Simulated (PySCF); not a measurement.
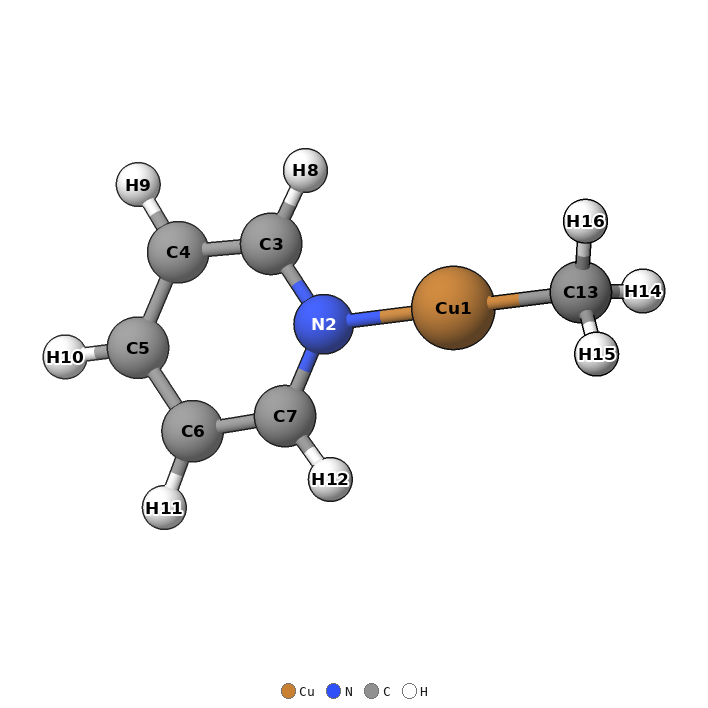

The species is neutral and a spin singlet. The geometry was computed by an optimisation with PBE0-D3(BJ)/def2-SVP. No frequency run is at hand to confirm it as a minimum. Other spin states may lie lower. Properties computed with delta-SCF UKS SCAN, pcX-2 on the ionised atom (unc-x2c-TZVPall on a metal), pcseg-1 elsewhere, spin-free X2C (PySCF 2.14.0).

Give the core-electron binding energies (to vacuum; p and d levels without spin–orbit splitting) of Cu1 2p, N2 1s, C3 1s, C4 1s, C5 1s, C13 1s.

```csv
atom,level,binding energy (eV)
Cu1,2p,943.8
N2,1s,405.8
C3,1s,291.7
C4,1s,291.1
C5,1s,291.0
C13,1s,288.0
```

Time and hardware: the PySCF run behind this (16 atoms in its input) took 4.7 min of wall time on one thread of Arm Neoverse V1, with a peak memory of 0.83 GiB. The host was shared with other jobs, which can slow a run.
